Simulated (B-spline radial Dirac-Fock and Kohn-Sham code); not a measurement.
Neutral Db. The calculation used a Dirac–Hartree–Slater potential; 1 + βP₂(cos θ) + (δ + γ cos²θ) sin θ cos φ with E1 and E1–E2 terms (a radial B-spline solver). Open shells are averaged over j.

Before looking at the plot, say what to expect. Its caption: Angular distribution of photoelectrons from N1 (4s) in the plane of the polarisation E (up) and the photon direction k (right), relative to an isotropic one.

At 2.98 keV, β = 1.056, γ = 1.181 and δ = 0.014. At 5.41 keV, β = 1.415, γ = 1.007 and δ = −0.003. At 11.7 keV, β = 1.616, γ = 0.279 and δ = −0.015. At 11.7 keV the emission 45° forward of E is 1.1 times that 45° backward, and the lobe peaks 3.0° from E towards k.

Here it is:

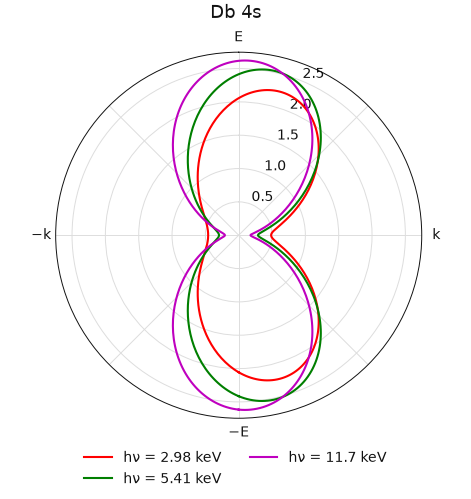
